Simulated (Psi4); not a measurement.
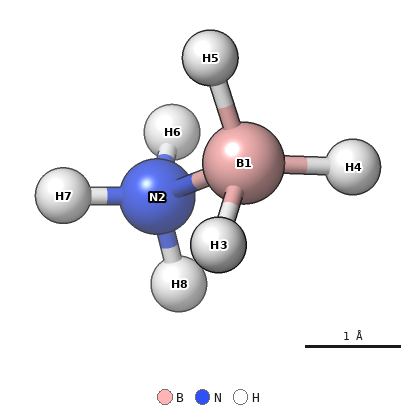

**Figure 1.** The structure as given in the input (ball-and-stick view, seen at a tilt; atoms are numbered from 1 in the order of the input). Bond lengths as drawn: B–H 1.21 Å, B–N 1.64 Å and H–N 1.01 Å.

# Single-point calculation, with input and output: BNH₆

- system: BNH₆, SMILES [BH3-][NH3+]
- method: DLPNO-CCSD/def2-SVP, RHF (Psi4 1.11)

The geometry comes from this level: PBE0-D4/def2-TZVP.

Input (calc.py):
```python
import psi4

psi4.set_memory(1600000000)
psi4.set_num_threads(1)
psi4.set_output_file('bh6n.out', False)

with open('bh6n.xyz') as f:
    atoms = ''.join(f.readlines()[2:])
geom = psi4.geometry('0 1\n' + atoms + 'symmetry c1')

options = {'basis': 'def2-SVP', 'reference': 'rhf', 'scf_type': 'df', 'freeze_core': True, 'pno_convergence': 'tight', 'guess': 'modhuckel', 'maxiter': 60}
psi4.set_options(options)

E, wfn = psi4.energy('dlpno-ccsd', molecule=geom, return_wfn=True)
print('E =', round(E, 9))
```

File bh6n.xyz:
```
8
BH6N
B     -0.191300     0.250800    -0.775400
N      0.206500    -0.255100     0.731700
H     -0.078200    -0.728400    -1.481000
H     -1.332600     0.649700    -0.687200
H      0.604400     1.126600    -1.038400
H      0.140800     0.507000     1.398700
H      1.156600    -0.611300     0.755300
H     -0.414000    -0.996500     1.040500
```

Machine: 1 thread of Intel Xeon (Granite Rapids), 16 GiB of memory available, shared host.

Launch command:
```bash
python calc.py
```

The program's output:
```
Psi4 1.11 release

   => Loading Basis Set <=

    Name: DEF2-SVP
    Role: ORBITAL
    Keyword: BASIS

         ---------------------------------------------------------
                                   SCF
                              RHF Reference
                        1 Threads,   1525 MiB Core
         ---------------------------------------------------------

  ==> Geometry <==

    Molecular point group: c1
    Full point group: C1

    Geometry (in Angstrom), charge = 0, multiplicity = 1:

       Center              X                  Y                   Z               Mass
    ------------   -----------------  -----------------  -----------------  -----------------
         B           -0.219090593239     0.278629458998    -0.830045068460    11.009305360000
         N            0.178709406761    -0.227270541002     0.677054931540    14.003074004430
         H           -0.105990593239    -0.700570541002    -1.535645068460     1.007825032230
         H           -1.360390593239     0.677529458998    -0.741845068460     1.007825032230
         H            0.576609406761     1.154429458998    -1.093045068460     1.007825032230
         H            0.113009406761     0.534829458998     1.344054931540     1.007825032230
         H            1.128809406761    -0.583470541002     0.700654931540     1.007825032230
         H           -0.441790593239    -0.968670541002     0.985854931540     1.007825032230

  Running in c1 symmetry.

  Rotational constants: A =      2.46006  B =      0.59897  C =      0.59896 [cm^-1]
  Rotational constants: A =  73750.85617  B =  17956.54550  C =  17956.43346 [MHz]
  Nuclear repulsion =   40.754562783001887

  Charge       = 0
  Multiplicity = 1
  Electrons    = 18
  Nalpha       = 9
  Nbeta        = 9

  ==> Algorithm <==

  SCF Algorithm Type is DF.
  DIIS enabled.
  MOM disabled.
  Fractional occupation disabled.
  Guess Type is MODHUCKEL.
  Energy threshold   = 1.00e-08
  Density threshold  = 1.00e-08
  Integral threshold = 1.00e-12

  ==> Primary Basis <==

  Basis Set: DEF2-SVP
    Blend: DEF2-SVP
    Number of shells: 30
    Number of basis functions: 58
    Number of Cartesian functions: 60
    Spherical Harmonics?: true
    Max angular momentum: 2

   => Loading Basis Set <=

    Name: (DEF2-SVP AUX)
    Role: JKFIT
    Keyword: DF_BASIS_SCF

  ==> Integral Setup <==

  DFHelper Memory: AOs need 0.008 GiB; user supplied 1.118 GiB.
  SCF_SUBTYPE=INCORE selected. In-core MEM_DF algorithm will be used.
  Using in-core AOs.

  ==> MemDFJK: Density-Fitted J/K Matrices <==

    J tasked:                   Yes
    K tasked:                   Yes
    wK tasked:                   No
    Memory [MiB]:              1144
    Algorithm:                 Core
    Schwarz Cutoff:           1E-12
    Mask sparsity (%):       0.0000
    Fitting Condition:        1E-10

   => Auxiliary Basis Set <=

  Basis Set: (DEF2-SVP AUX)
    Blend: DEF2-UNIVERSAL-JKFIT
    Number of shells: 86
    Number of basis functions: 260
    Number of Cartesian functions: 302
    Spherical Harmonics?: true
    Max angular momentum: 4

  Minimum eigenvalue in the overlap matrix is 5.4462142914E-03.
  Reciprocal condition number of the overlap matrix is 9.4216584423E-04.
    Using symmetric orthogonalization.

  ==> Pre-Iterations <==

   -------------------------------------------------------
    Irrep   Nso     Nmo     Nalpha   Nbeta   Ndocc  Nsocc
   -------------------------------------------------------
     A         58      58       9       9       9       0
   -------------------------------------------------------
    Total      58      58       9       9       9       0
   -------------------------------------------------------

  ==> Iterations <==

                           Total Energy        Delta E     RMS |[F,P]|

   @DF-RHF iter   1:   -81.85527713497869   -8.18553e+01   2.33035e-02 DIIS/ADIIS
   @DF-RHF iter   2:   -82.49922548643508   -6.43948e-01   5.82544e-03 DIIS/ADIIS
   @DF-RHF iter   3:   -82.54888799571086   -4.96625e-02   2.64062e-03 DIIS/ADIIS
   @DF-RHF iter   4:   -82.55927320002054   -1.03852e-02   3.41121e-04 DIIS/ADIIS
   @DF-RHF iter   5:   -82.55967742978559   -4.04230e-04   8.04110e-05 DIIS
   @DF-RHF iter   6:   -82.55969567654613   -1.82468e-05   1.48907e-05 DIIS
   @DF-RHF iter   7:   -82.55969656054775   -8.84002e-07   2.80841e-06 DIIS
   @DF-RHF iter   8:   -82.55969659426964   -3.37219e-08   5.29683e-07 DIIS
   @DF-RHF iter   9:   -82.55969659549231   -1.22267e-09   7.90214e-08 DIIS
   @DF-RHF iter  10:   -82.55969659551805   -2.57359e-11   8.89716e-09 DIIS
  Energy and wave function converged.

  ==> Post-Iterations <==

    Orbital Energies [Eh]
    ---------------------

    Doubly Occupied:

       1A    -15.648843     2A     -7.531599     3A     -1.238387
       4A     -0.730662     5A     -0.730624     6A     -0.708963
       7A     -0.510205     8A     -0.409748     9A     -0.409729

    Virtual:

      10A      0.132153    11A      0.214491    12A      0.214499
      13A      0.290405    14A      0.310340    15A      0.310350
      16A      0.380849    17A      0.449562    18A      0.476525
      19A      0.476537    20A      0.603346    21A      0.683632
      22A      0.683679    23A      0.821750    24A      0.924055
      25A      0.924087    26A      0.996387    27A      1.014480
      28A      1.014482    29A      1.108162    30A      1.215201
      31A      1.215227    32A      1.386483    33A      1.541178
      34A      1.541197    35A      1.721397    36A      1.721413
      37A      1.761076    38A      1.788714    39A      1.794421
      40A      2.068723    41A      2.068755    42A      2.129923
      43A      2.201360    44A      2.201375    45A      2.326256
      46A      2.326325    47A      2.373851    48A      2.523787
      49A      2.523821    50A      2.725639    51A      2.852504
      52A      2.921944    53A      2.922014    54A      3.111477
      55A      3.111509    56A      3.297327    57A      3.643040
      58A      3.643073

    Final Occupation by Irrep:
              A
    DOCC [     9 ]
    NA   [     9 ]
    NB   [     9 ]

  @DF-RHF Final Energy:   -82.55969659551805

   => Energetics <=

    Nuclear Repulsion Energy =             40.7545627830018873
    One-Electron Energy =                -190.7909991758818933
    Two-Electron Energy =                  67.4767397973619580
    Total Energy =                        -82.5596965955180480

Computation Completed

Properties will be evaluated at   0.000000,   0.000000,   0.000000 [a0]

Properties computed using the SCF density matrix

 Multipole Moments:

 ------------------------------------------------------------------------------------
     Multipole            Electronic (a.u.)      Nuclear  (a.u.)        Total (a.u.)
 ------------------------------------------------------------------------------------

 L = 1.  Multiply by 2.5417464519 to convert [e a0] to [Debye]
 Dipole X            :          0.4248454            0.1242860            0.5491314
 Dipole Y            :         -0.5400932           -0.1581129           -0.6982061
 Dipole Z            :          1.6091498            0.4708985            2.0800483
 Magnitude           :                                                    2.2617776

 ------------------------------------------------------------------------------------

	total time  =          0 seconds =       0.00 minutes

  //>>>>>>>>>>>>>>>>>>>>>>>>>>>>>>>>>>>//
  //             DLPNO-CCSD            //
  //<<<<<<<<<<<<<<<<<<<<<<<<<<<<<<<<<<<//

   => Loading Basis Set <=

    Name: (DEF2-SVP AUX)
    Role: RIFIT
    Keyword: DF_BASIS_CC

   --------------------------------------------
                    DLPNO-CCSD
   --------------------------------------------

  DLPNO convergence set to TIGHT.

  Detailed DLPNO thresholds and cutoffs:
    T_CUT_PNO        = 1.0000e-07
    T_DIAG_SCALE     = 3.0000e-02
    T_CORE_SCALE     = 1.0000e-02
    T_CUT_TRACE      = 9.9900e-01
    T_CUT_ENERGY     = 9.9700e-01
    T_CUT_PAIRS      = 1.0000e-05
    T_CUT_PAIRS_MP2  = 1.0000e-06
    T_CUT_PRE        = 1.0000e-07
    T_CUT_DO_PRE     = 3.0000e-02
    T_CUT_MKN        = 1.0000e-03
    T_CUT_PNO_MP2    = 1.0000e-09
    T_CUT_TRACE_MP2  = 9.9990e-01
    T_CUT_ENERGY_MP2 = 9.9900e-01
    T_CUT_DO         = 5.0000e-03
    T_CUT_DO_IJ      = 1.0000e-05
    T_CUT_DO_UV      = 1.0000e-05
    T_CUT_CLMO       = 1.0000e-04
    T_CUT_CPAO       = 1.0000e-04
    S_CUT            = 1.0000e-08
    F_CUT            = 1.0000e-05
    INTS_TOL (AO)    = 1.0000e-10
    MIN_PNOS         =      5

  ==> Basis Set Information <==

   ----------------------------------------------
      NBF   NFRZC   NACT   NDOCC   NVIR   NAUX
   ----------------------------------------------
       58      2      7       9      49    180
   ----------------------------------------------

  ==> Boys Localizer <==

    Convergence =   1.000E-12
    Maxiter     =        1000

    Iteration                   Metric       Residual
    @Boys    0   1.7902918681909881E+01              -
    @Boys    1   3.6030898031965918E+01   1.012571E+00
    @Boys    2   3.6512388171077873E+01   1.336326E-02
    @Boys    3   3.6536413521800206E+01   6.580055E-04
    @Boys    4   3.6536522108990567E+01   2.972027E-06
    @Boys    5   3.6536526335430850E+01   1.156771E-07
    @Boys    6   3.6536526442513214E+01   2.930830E-09
    @Boys    7   3.6536526445748379E+01   8.854605E-11
    @Boys    8   3.6536526445801385E+01   1.450781E-12
    @Boys    9   3.6536526445802991E+01   4.395127E-14

    Boys Localizer converged.

  ==> Crude Prescreening (Determines Semicanonical-MP2 Pairs) <==

    T_CUT_MKN set to 1.000e-01
    T_CUT_DO  set to 1.000e-02

  ==> Forming Local MO Domains <==

    Auxiliary BFs per Local MO:
      Average =   66 AUX BFs (2 atoms)
      Min     =   62 AUX BFs (2 atoms)
      Max     =   96 AUX BFs (2 atoms)

    Projected AOs per Local MO:
      Average =   58 PAOs (8 atoms)
      Min     =   58 PAOs (8 atoms)
      Max     =   58 PAOs (8 atoms)

    Local MOs per Local MO:
      Average =    7 LMOs
      Min     =    7 LMOs
      Max     =    7 LMOs

    Screened 0 of 49 LMO pairs (0.00 %)
             0 pairs met overlap criteria
             7 pairs met energy criteria

    Screened LMO pair energy =  0.000000000000

  ==> Merging LMO Domains into LMO Pair Domains <==

    Auxiliary BFs per Local MO pair:
      Average =  100 AUX BFs (3 atoms)
      Min     =   62 AUX BFs (2 atoms)
      Max     =  124 AUX BFs (4 atoms)

    Local MOs per Local MO pair:
      Average =    7 LMOs
      Min     =    7 LMOs
      Max     =    7 LMOs

    Projected AOs per Local MO pair:
      Average =   58 PAOs (8 atoms)
      Min     =   58 PAOs (8 atoms)
      Max     =   58 PAOs (8 atoms)

  ==> Transforming 3-Index Integrals to LMO/PAO basis <==

  ==> Initial semi-canonical MP2 prescreening of pairs <==

  ==> Semi-Canonical MP2 Pair Prescreening <==

    Eliminated Pairs (SC-LMP2)         = 0
    Surviving Pairs                    = 49
    Surviving Pairs / Non-dipole Pairs = (100.00 %)
    Eliminated Pair dE                 = 0.000000000000

  ==> Refined Prescreening (Determines Strong and Weak Pairs) <==

    T_CUT_MKN reset to 1.000e-03
    T_CUT_DO  reset to 5.000e-03

  ==> Forming Local MO Domains <==

    Auxiliary BFs per Local MO:
      Average =  156 AUX BFs (6 atoms)
      Min     =  138 AUX BFs (5 atoms)
      Max     =  180 AUX BFs (8 atoms)

    Projected AOs per Local MO:
      Average =   58 PAOs (8 atoms)
      Min     =   58 PAOs (8 atoms)
      Max     =   58 PAOs (8 atoms)

    Local MOs per Local MO:
      Average =    7 LMOs
      Min     =    7 LMOs
      Max     =    7 LMOs

  ==> Merging LMO Domains into LMO Pair Domains <==

    Auxiliary BFs per Local MO pair:
      Average =  170 AUX BFs (7 atoms)
      Min     =  138 AUX BFs (5 atoms)
      Max     =  180 AUX BFs (8 atoms)

    Local MOs per Local MO pair:
      Average =    7 LMOs
      Min     =    7 LMOs
      Max     =    7 LMOs

    Projected AOs per Local MO pair:
      Average =   58 PAOs (8 atoms)
      Min     =   58 PAOs (8 atoms)
      Max     =   58 PAOs (8 atoms)

    Coefficient sparsity in AO -> LMO transform:   0.00 %
    Coefficient sparsity in AO -> PAO transform:   0.00 %
    Coefficient sparsity in combined transforms:   0.00 %

    Storing transformed LMO/LMO, LMO/PAO, and PAO/PAO integrals in sparse format.
    Required memory: 0.005 GiB (0.00 % reduction from dense format)

  ==> Transforming 3-Index Integrals to LMO/PAO basis <==

  ==> Determining Strong and Weak Pairs (Refined Prescreening Step) <==

  ==> Forming Pair Natural Orbitals (for LMP2) <==

    Natural Orbitals per Local MO pair:
      Avg:  43 NOs
      Min:  38 NOs
      Max:  49 NOs

      Avg Occ Number Tol: 1.259e-09
      Min Occ Number Tol: 3.462e-11
      Max Occ Number Tol: 1.900e-09

      Avg Trace Sum: 0.999996
      Min Trace Sum: 0.999988
      Max Trace Sum: 1.000000

      Avg Energy Ratio: 0.999986
      Min Energy Ratio: 0.999958
      Max Energy Ratio: 1.000000

    PNO truncation energy = -0.000000470431

  ==> PNO-LMP2 Memory Estimate <==

    (q | i a) [AUX, LMO, PAO]  :    0.001 [GB]
    X^{PNO}_{u_{ij} a_{ij}}    :    0.001 [GB]
    (i a_{ij} | j b_{ij})      :    0.001 [GB]
    T_{ij}^{a_{ij} b_{ij}}     :    0.001 [GB]
    U_{ij}^{a_{ij} b_{ij}}     :    0.001 [GB]
    PNO overlaps               :    0.005 [GB]
    Total Memory Required      :    0.009 [GB]
    Total Memory Given         :    1.600 [GB]

  ==> Iterative Local MP2 with Pair Natural Orbitals (PNOs) <==

    E_CONVERGENCE = 1.00e-08
    R_CONVERGENCE = 1.00e-08

                         Corr. Energy    Delta E     Max R     Time (s)
  @PNO-LMP2 iter   1:  -0.295678117195 -2.957e-01  4.809e-04        0
  @PNO-LMP2 iter   2:  -0.297716897560 -2.039e-03  9.666e-05        0
  @PNO-LMP2 iter   3:  -0.297826607446 -1.097e-04  1.668e-05        0
  @PNO-LMP2 iter   4:  -0.297834660892 -8.053e-06  2.685e-06        0
  @PNO-LMP2 iter   5:  -0.297835220248 -5.594e-07  2.930e-07        0
  @PNO-LMP2 iter   6:  -0.297835337990 -1.177e-07  5.186e-08        0
  @PNO-LMP2 iter   7:  -0.297835313167  2.482e-08  6.377e-09        0
  @PNO-LMP2 iter   8:  -0.297835306754  6.414e-09  1.407e-09        0

  ==> Final Strong and Weak Pairs <==

    Weak Pairs                      = 0
    Strong Pairs                    = 49
    Strong Pairs / Total Pairs      = (100.00 %)

  Total DLPNO-MP2 Correlation Energy:  -0.297835777184
    MP2 Correlation Energy:            -0.297835306754
    Semicanonical MP2 Correction:       0.000000000000
    Dipole Correction:                  0.000000000000
    PNO Truncation Correction:         -0.000000470431

  @Total DLPNO-MP2 Energy: -82.857532372702

   * WARNING: This answer will likely vary from one obtained by a energy('dlpno-mp2') call
                due to lack of a semi-canonical MP2 prescreening step in DLPNO-MP2, as well
                as slightly tighter cutoffs utilized to increase accuracy in the context of CC!!!

    Auxiliary BFs per Local MO:
      Average =  156 AUX BFs (6 atoms)
      Min     =  138 AUX BFs (5 atoms)
      Max     =  180 AUX BFs (8 atoms)

    Projected AOs per Local MO:
      Average =   58 PAOs (8 atoms)
      Min     =   58 PAOs (8 atoms)
      Max     =   58 PAOs (8 atoms)

    Local MOs per Local MO:
      Average =    7 LMOs
      Min     =    7 LMOs
      Max     =    7 LMOs

  ==> Merging LMO Domains into LMO Pair Domains <==

    Auxiliary BFs per Local MO pair:
      Average =  170 AUX BFs (7 atoms)
      Min     =  138 AUX BFs (5 atoms)
      Max     =  180 AUX BFs (8 atoms)

    Local MOs per Local MO pair:
      Average =    7 LMOs
      Min     =    7 LMOs
      Max     =    7 LMOs

    Projected AOs per Local MO pair:
      Average =   58 PAOs (8 atoms)
      Min     =   58 PAOs (8 atoms)
      Max     =   58 PAOs (8 atoms)

  ==> Forming Pair Natural Orbitals (for LCCSD) <==

    Natural Orbitals per Local MO pair:
      Avg:  29 NOs
      Min:  26 NOs
      Max:  46 NOs

      Avg Occ Number Tol: 9.060e-08
      Min Occ Number Tol: 3.002e-09
      Max Occ Number Tol: 1.651e-07

      Avg Trace Sum: 0.999597
      Min Trace Sum: 0.999069
      Max Trace Sum: 0.999999

      Avg Energy Ratio: 0.998923
      Min Energy Ratio: 0.997343
      Max Energy Ratio: 0.999999

    LMP2 Weak Pair energy = 0.000000000000
    PNO truncation energy = -0.000047809852

  ==> Transforming 3-Index Integrals to LMO/LMO basis <==

  ==> Transforming 3-Index Integrals to PAO/PAO basis <==

    * PAO/PAO Integral Memory After Screening: 0.002 [GiB]

  ==> DLPNO-CCSD Memory Requirements <==

    *** Common Quantities ***
    (q | i j) [AUX, LMO]          :    0.000 [GB]
    (q | i a) [AUX, LMO, PAO]     :    0.001 [GB]
    (q | a b) [AUX, PAO]          :    0.002 [GB]
    (k_{ij}, l_{ij})-like         :    0.000 [GB]
    (k_{ij}, c_{ij})-like         :    0.000 [GB]
    (a_{ij}, b_{ij})-like         :    0.002 [GB]
    (a_{ij}, c_{kj})-like         :    0.005 [GB]
    (i a_{ij} | b_{ij}, c_{ij})   :    0.010 [GB]
    (Q_{ij} | k_{ij} i)           :    0.001 [GB]
    (Q_{ij} | a_{ij} i)           :    0.004 [GB]
    (Q_{ij} | m_{ij} a_{ij})      :    0.008 [GB]
    (Q_{ij} | a_{ij} b_{ij})      :    0.035 [GB]

    *** Maximum ERI buffer space of 0.008 [GB] per pair, over 1 threads...

    Buffer Space for ERIs         :    0.008 [GB]
    Total Memory Required (ERIs)  :    0.077 [GB]

    *** Quantities for LCCSD Iterations ***
    PNO overlaps                  :    0.006 [GB]

    *** Maximum CCSD buffer space of 0.007 [GB] per pair, over 1 threads...

    Buffer Space for Iterations   :    0.007 [GB]
    Total Memory Required (LCCSD) :    0.082 [GB]

    Total Memory Given            :    1.600 [GB]

    Using high memory PNO overlap algorithm...

    Storing (Q_{ij}|m_{ij} a_{ij}) integrals in RAM...

    Storing (Q_{ij}|a_{ij} b_{ij}) integrals in RAM...

    Computing integrals in the PNO basis from PAO integrals...

    Integral Computation Complete!!! Time Elapsed:    1 seconds

  ==> Local CCSD <==

    E_CONVERGENCE = 1.00e-06
    R_CONVERGENCE = 1.00e-06

                      Corr. Energy    Delta E     Max R1     Max R2     Time (s)
  @LCCSD iter   1:  -0.323367086708 -3.234e-01  2.889e-03  1.566e-03        0
  @LCCSD iter   2:  -0.332304295504 -8.937e-03  5.815e-04  4.363e-04        0
  @LCCSD iter   3:  -0.333391741802 -1.087e-03  2.216e-04  1.013e-04        0
  @LCCSD iter   4:  -0.333633738840 -2.420e-04  6.211e-05  2.549e-05        0
  @LCCSD iter   5:  -0.333660212123 -2.647e-05  2.769e-05  7.074e-06        0
  @LCCSD iter   6:  -0.333661592079 -1.380e-06  5.608e-06  1.684e-06        0
  @LCCSD iter   7:  -0.333662789455 -1.197e-06  1.786e-06  4.223e-07        1
  @LCCSD iter   8:  -0.333662974224 -1.848e-07  8.013e-07  1.444e-07        0

  T1 Diagnostic: 0.00720466

  Total DLPNO-CCSD Correlation Energy:  -0.333710784076
    CCSD Correlation Energy:            -0.333662974224
    Weak Pair Contribution:              0.000000000000
    Semicanonical MP2 Correction:        0.000000000000
    Dipole Pair Correction:              0.000000000000
    PNO Truncation Correction:          -0.000047809852

  @Total DLPNO-CCSD Energy: -82.893407379594
    *** Wow, that was fast! A thousand hallelujahs!!!

	total time  =          2 seconds =       0.03 minutes
```

Standard output:
```
E = -82.89340738
```

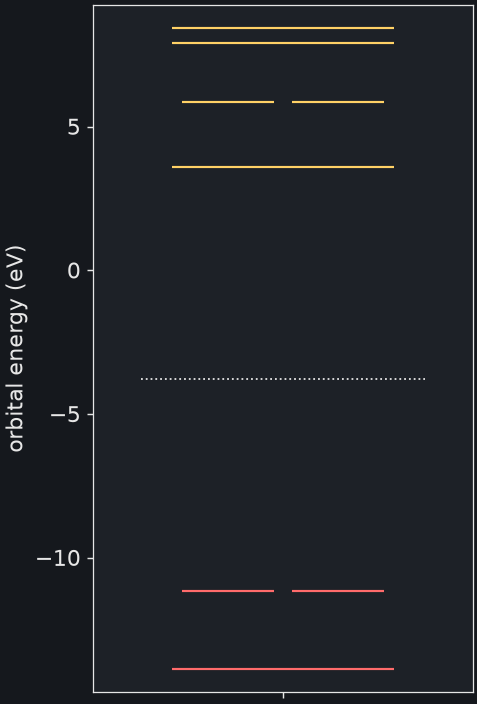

**Figure 2.** Orbital energies near the frontier (SCF reference); the dotted line parts filled from empty levels, and levels within 0.02 eV of each other stand side by side. Highest filled −11.15 eV, lowest empty 3.60 eV, 14.75 eV apart.

Summary:

- outcome: converged
- total energy: −82.893407 hartree
- SCF energy: −82.559697 hartree
- MP2 energy: −82.857532 hartree
- CCSD energy: −82.893407 hartree
- correlation energy: −0.333711 hartree
- basis functions: 58
- T1 diagnostic: 0.007
- HOMO of the SCF reference: −11.15 eV
- LUMO of the SCF reference: 3.60 eV
- wall time: 3.3 s
- peak memory: 0.27 GiB

Remarks:

Settings chosen away from the usual ones: guess set to modhuckel.
